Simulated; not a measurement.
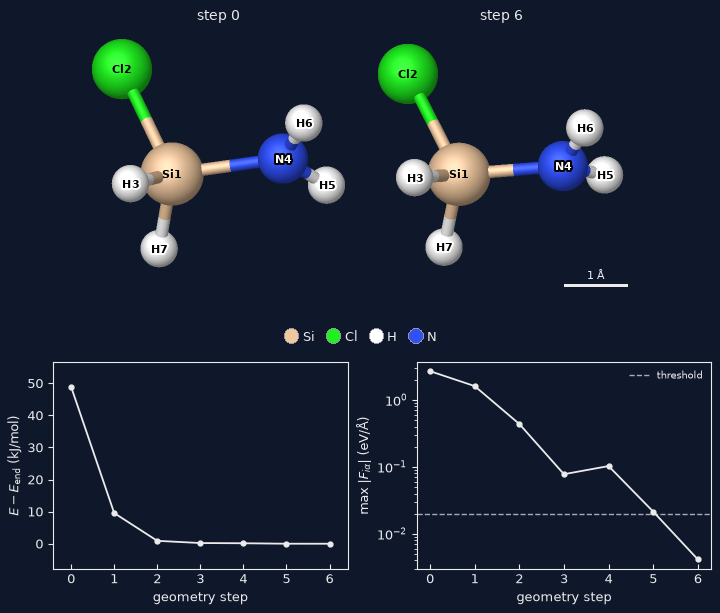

First and last geometry of a relaxation of SiNH₄Cl, with the history of the run. Style: ball-and-stick. Shown at a tilt.

The run prepares the start of a later molecular dynamics calculation, from a guessed geometry.

Computed with an electronic-structure code, RHF/6-31G*. Settings: no spin polarisation; force threshold 0.02 eV/Å; at most 40 steps.

Read the history and describe the run.

Answer. It converged. After 6 geometry steps the energy has fallen by 48.9 kJ/mol. Largest force component: 2.7 eV/Å at the start, 0.0041 eV/Å at the end. H5 moves most after the best rigid fit: 0.18 Å. Largest moves by element: H 0.18 Å, N 0.14 Å, Cl 0.09 Å, Si 0.07 Å. Among the contacts that change: Si1–N4 1.819 → 1.703 Å, N4–H5 1.060 → 0.998 Å, Si1–Cl2 2.130 → 2.084 Å, Si1–H3 1.460 → 1.465 Å. Among the angles between lasting bonds that change: H5–N4–H6 120.0° → 111.4°, Cl2–Si1–N4 109.5° → 114.4°, Cl2–Si1–H3 109.5° → 105.6°.

```
step  E − E(0), kJ/mol  largest force component, eV/Å
   0              0.00                         2.6963
   1            -39.33                         1.6135
   2            -47.98                         0.4384
   3            -48.67                         0.0778
   4            -48.74                         0.1030
   5            -48.89                         0.0215
   6            -48.89                         0.0041
```

Run time: the run behind this (7 atoms in its input) took 13 s (wall time) on one thread of AMD EPYC 7R43 (Zen 3), with a peak memory of 0.12 GiB. Command: `dft run input.yaml --threads 1 --pin off --max-ram 2048MiB --backend cpu --events-out ev --progress --plain --runs-dir out`. The host was shared, so the time is rough. The program was a development build.
